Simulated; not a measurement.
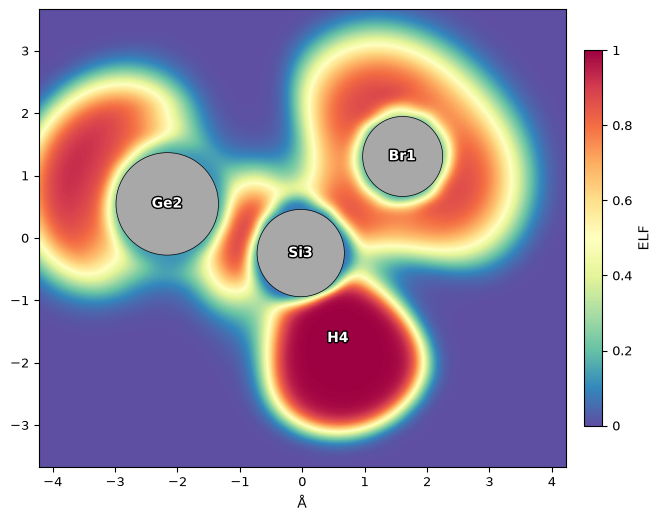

Figure 1: BrGeHSi (SMILES [Ge]=[SiH]Br). ELF on the molecular plane. Grey discs cover the atomic cores.

Geometry: B3LYP-D3(BJ)/def2-SVP.

The calculation used an electronic-structure code, isolated molecule in a Gaussian basis; Kohn-Sham density functional theory, functional PBE0.

Interpret the plot.

Answer. Atoms in the plane: Br, Ge, Si and H.
Si–Br (2.25 Å): the ELF peaks at about 0.85 between the atoms: a polar covalent bond.
Si–Ge (2.28 Å): the ELF peaks at about 0.85 between the atoms; a covalent bond.
Si–H (1.49 Å): the ELF climbs to about 1 towards the hydrogen, as it does in any bond to H.
The ELF also peaks beside Br1, away from the bonds: lone-pair regions.

The run behind this (4 atoms in its input) took 13 s (wall time) on one thread of Arm Neoverse V1. The host was shared, so the time is rough. The program was a development build.
